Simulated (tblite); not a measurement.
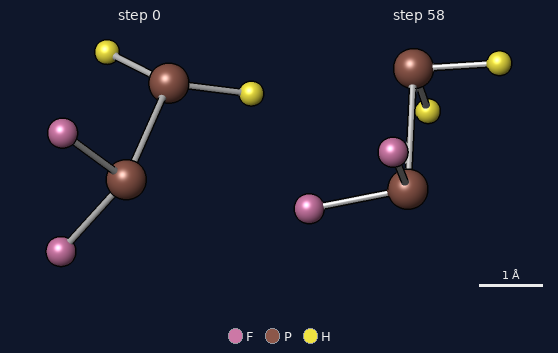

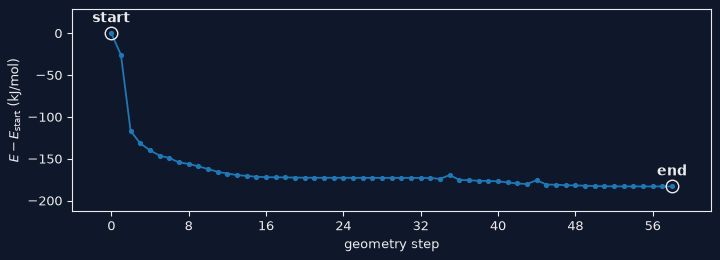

First and last geometry of a relaxation of P2H2F2, with the history of the run. The picture is a ball-and-stick view, seen from a free direction.

Level of theory: tblite 0.8.0, GFN2-xTB geometry optimisation, gas phase. 

### What do the curves and the structures tell?

It converged. An H atom moves most after the best rigid fit: 1.20 Å. By element the largest moves are H 1.20 Å, F 0.88 Å, P 0.60 Å. Some distances before and after: F–P 1.731 → 1.621 Å, H–P 1.444 → 1.397 Å, H–P 1.422 → 1.397 Å, P–P 2.175 → 2.195 Å. Among the angles between lasting bonds that change: P–P–H 116.2° → 89.8°, H–P–H 115.7° → 92.3°, F–P–P 112.1° → 97.5°. The energy falls by 183.1 kJ/mol in 58 geometry steps.

```
step  E − E(0), kJ/mol
   0              0.00
   1            -25.90
   2           -116.70
   3           -131.58
   4           -139.87
   5           -146.14
   6           -149.06
   7           -154.33
   8           -156.14
   9           -159.01
  10           -162.20
  13           -169.44
  15           -171.51
  18           -172.23
  20           -172.59
  23           -172.71
  25           -172.76
  28           -172.82
  30           -172.83
  33           -173.00
  35           -169.48
  38           -176.27
  40           -176.90
  43           -180.15
  45           -180.74
  48           -181.87
  50           -182.64
  53           -183.02
  55           -183.06
  58           -183.07
```

The GFN2-xTB geometry optimisation behind this (6 atoms in its input) took 0.1 s (wall time) on one thread of AMD EPYC 9R45, with a peak memory of 0.18 GiB. The host was shared with other jobs.
